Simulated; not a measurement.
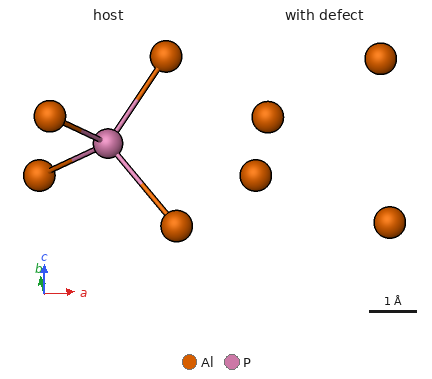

Left: perfect AlP. Right: the same region with one point defect, after relaxing the atoms in a supercell of 64 sites. The picture is a ball-and-stick view of the atoms within 3.8 Å of one point, seen from a free direction.

Theory: DFT, PBEsol, PAW, plane waves. Set-up: plane-wave cutoff 420 eV; k-point mesh 1 × 1 × 1; mesh shifted by (0.25, 0.25, 0.25); no spin polarisation. Fermi-Dirac smearing of 0.01 eV. A uniform background neutralises the charged cell. The axes drawn are those of the host's conventional cell.

### What kind of defect was made?

A phosphorus atom is taken out (a vacancy).

The charge state of the cell is +1.

### How does the lattice respond?

Around the empty P site the host had 4 Al at 2.37 Å; after relaxation the nearest atoms are 4 Al at 2.27 to 2.36 Å. Of the host's atoms, an aluminium atom moves furthest from its site, by 0.10 Å.

Limits of the set-up: the cell is charged, on a uniform background, and energies carry no finite-size correction.

Timing: the PBEsol relaxation behind this (63 atoms in its input) needed 25 s (wall time) on 7 threads of Arm Neoverse V2. The command was `dft run in.yaml --threads 7 --pin off --max-ram 13300MiB --runs-dir r --events-out ev --progress --plain`. The machine was shared, and the program was a development build.
